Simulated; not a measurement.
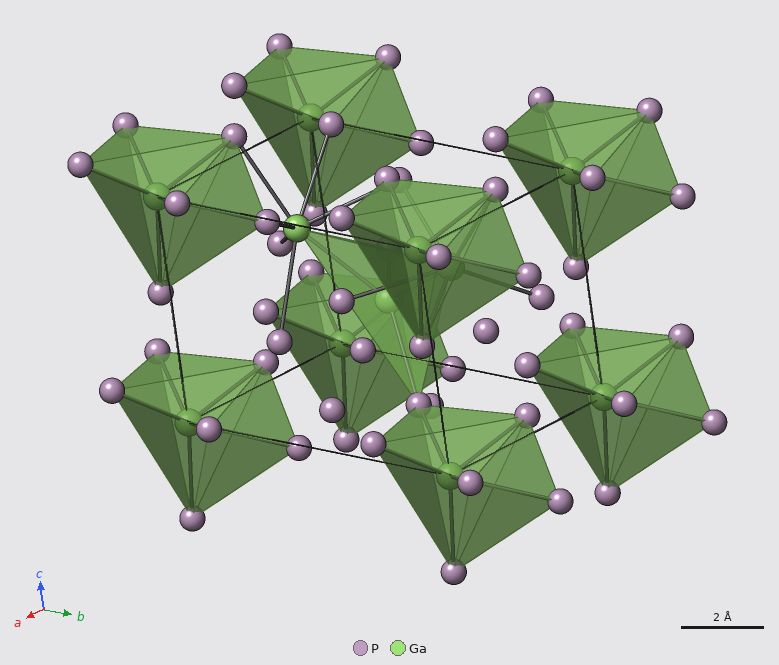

Polyhedral representation of a periodic structure, projected from a general direction. The edges of the simulation cell are marked. A few atoms beyond the faces are included. Cell: a = 7.264 Å, b = 7.272 Å, c = 6.437 Å, α = 92.75°, β = 76.55°, γ = 93.31°.

Notes on the structure:

- The stoichiometry is GaP₃.
- Space group: P1, with no symmetry beyond the lattice.
- The atoms show no order inside the cell.
- It has 16 atoms to the cell (4 Ga, 12 P).
- Taking every contact within bonding distance, one finds Ga 4 to 8 (mean 6.2) and P 0 to 3 (mean 1.6).

About the cell: it is a made-up disordered cell, and it is unrelaxed. An electronic-structure calculation with the program was run on it.

At this level of theory the cell isn't at rest (force components up to 0.7 eV/Å), so its distances can differ from those at equilibrium, the more so the softer the solid.

Timing: the run behind this (16 atoms in its input) took 53 s of wall time on 2 threads (processor not recorded). The program was a development build.
